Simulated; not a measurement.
# Relaxation around Sb on the C site in C

Sb on the C site in C, a crystal with space group Fd3̄m: charge state −1, in a supercell of 128 atoms whose total spin moment was set to 2 μB. The atoms were relaxed with PBEsol.

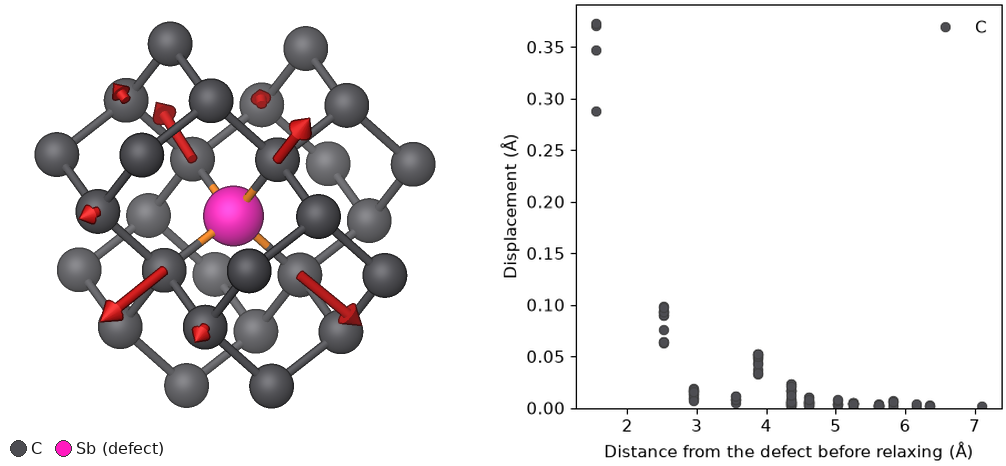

Left: the surroundings of the defect before relaxing, with arrows 4 times as long as the displacements. Right: how far each other atom moves.

The nearest neighbours of the Sb atom are four C. Their distance from it grows from 1.54 to 1.88 Å on average. The largest displacement of another atom is 0.37 Å; beyond 5.0 Å, half the shortest distance between a defect and its periodic image, no atom moves by more than 0.01 Å.

Run time: 13 min on 4 threads of AMD EPYC 7571, shared host (relaxation of atoms, PBEsol, spin-polarised, SbC127, 128 atoms, charge -1, k-mesh 1×1×1, cutoff 420 eV).
